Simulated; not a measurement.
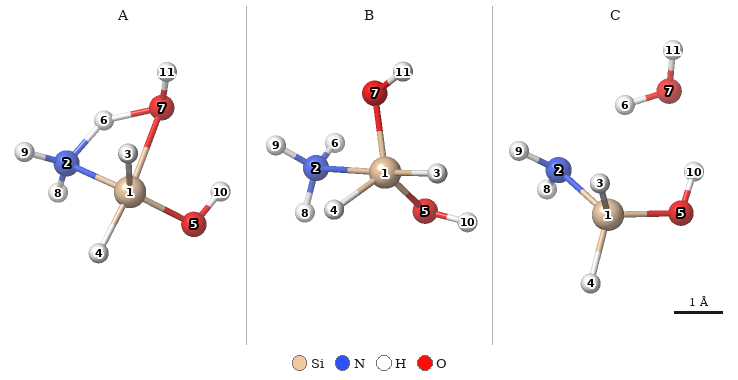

Three geometries of SiNH7O2: a saddle point and the two minima that it joins, in shuffled order. The picture is a ball-and-stick view, seen at a tilt. Sticks join atoms that are closer than about 1.2 times the sum of their covalent radii (a little more with hydrogen).

Stationary points at PBE0-D4/def2-TZVP, single-point energies with CCSD(T)/CBS, r2SCAN0-D4, wB97X-V, B97M-V (def2-TZVPP where no basis is named). The energies are electronic, without zero-point or thermal terms, and both ends are the minima reached downhill from the saddle, with any fragments still in contact. CCSD(T)/CBS stands for a frozen-core estimate: MP2 correlation extrapolated from def2-TZVPP and def2-QZVPP, CCSD(T) minus MP2 from the smaller set.

### Identify the saddle point and describe the reaction.

Frame A is the saddle point. Counted by bonded pieces, C holds H₂O + SiH₅NO and B holds NH₃ + SiH₄O₂. From C over the saddle to B, bonds form: Si1–O7 (3.34 → 2.09 → 1.67 Å), N2–H6 (2.00 → 1.20 → 1.01 Å). Bonds break: Si1–N2 (1.74 → 1.87 → 2.13 Å), H6–O7 (0.98 → 1.30 → 2.62 Å). The saddle has one imaginary mode, 973i cm⁻¹. With CCSD(T)/CBS the barrier is 27.0 kcal/mol from C and 33.2 kcal/mol from B, and B lies 6.2 kcal/mol below C.

| level | barrier from C (kcal/mol) | barrier from B (kcal/mol) | B less C (kcal/mol) |
| --- | --- | --- | --- |
| CCSD(T)/CBS | 27.0 | 33.2 | −6.2 |
| r2SCAN0-D4 | 25.2 | 32.2 | −7.0 |
| wB97X-V | 26.0 | 32.2 | −6.2 |
| B97M-V | 26.6 | 34.4 | −7.9 |

Against CCSD(T)/CBS, B97M-V comes closest on the barrier from C (−0.4 kcal/mol) and r2SCAN0-D4 misses most (−1.8 kcal/mol).

Wall-clock times with 11 atoms in the input, where recorded: r2SCAN0-D4/def2-TZVPP (3 runs), 2.9 to 3 s each; wB97X-V/def2-TZVPP (3 runs), 4.7 to 5 s each; B97M-V/def2-TZVPP (3 runs), 5.5 to 6 s each; PBE0-D4/def2-TZVP vibrational analysis (3 runs), 78 to 85 s each. They ran on 4 threads of Arm Neoverse V2. Launch command: `dft run in.yaml --threads 4 --pin off --events-out ev --progress --plain --max-ram 9574MiB`. This isn't a like-for-like benchmark. The hosts were shared with other jobs. The program was a development build.
